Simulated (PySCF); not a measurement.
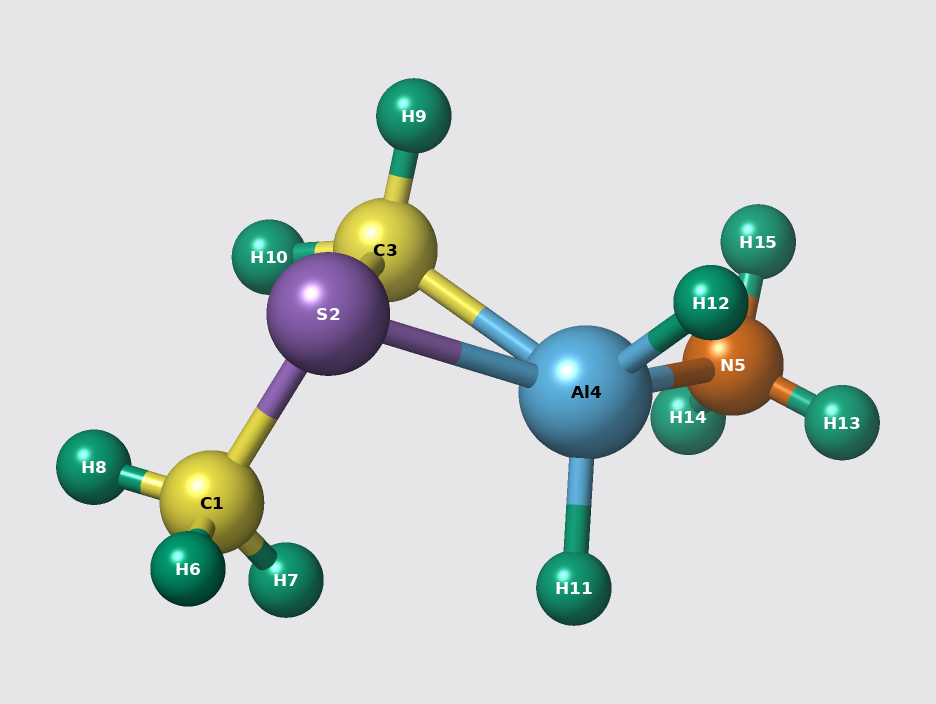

The computed structure is the end point of a GFN2-xTB optimisation. No frequency run is at hand to confirm it as a minimum. Method: delta-SCF UKS SCAN, pcX-2 on the ionised atom, pcseg-1 elsewhere, spin-free X2C (PySCF 2.14.0).

Give the core-electron binding energies (to vacuum; p and d levels without spin–orbit splitting) of C1 1s, S2 1s, S2 2p, C3 1s, Al4 1s, Al4 2p, N5 1s.

```tsv
atom	level	binding energy (eV)
C1	1s	290.7
S2	1s	2476.4
S2	2p	169.0
C3	1s	289.5
Al4	1s	1564.9
Al4	2p	78.6
N5	1s	407.2
```

The geometry is semi-empirical. Around Al such bond lengths and angles can be off by a tenth of an ångström or more and by several degrees, and values that hang on the shape move with them.

The PySCF run behind this (15 atoms in its input) took 2.1 min (wall time) on one thread of Arm Neoverse N1, with a peak memory of 0.61 GiB. The host was shared with other jobs.
